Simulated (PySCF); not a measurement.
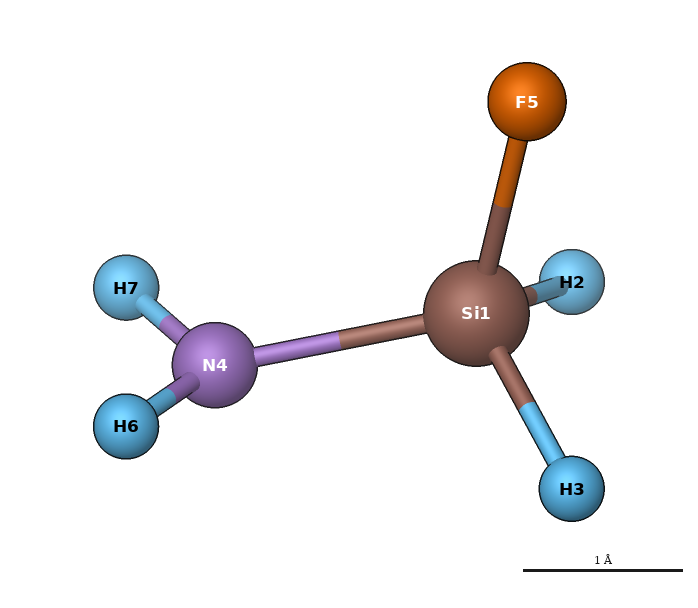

Orthographic view with a scale bar. The computed structure is the end point of a PBE0-D4/def2-TZVP optimisation. No frequency run is at hand to confirm it as a minimum.

Reconstruct the coordinates (Å) as seen: x to the right, y up, z towards the viewer, origin at the mean of the atomic positions.

```xyz
7
FH4NSi
Si   0.65   0.06   0.04
H    1.25   0.26  -1.30
H    1.25  -1.04   0.81
N   -1.00  -0.26  -0.16
F    0.97   1.40   0.87
H   -1.56  -0.65   0.58
H   -1.56   0.23  -0.84
```

Run time: the PBE0-D4/def2-TZVP relaxation behind this (7 atoms in its input) took 10 s of wall time on 4 threads of AMD EPYC 9R45. The host was shared with other jobs.
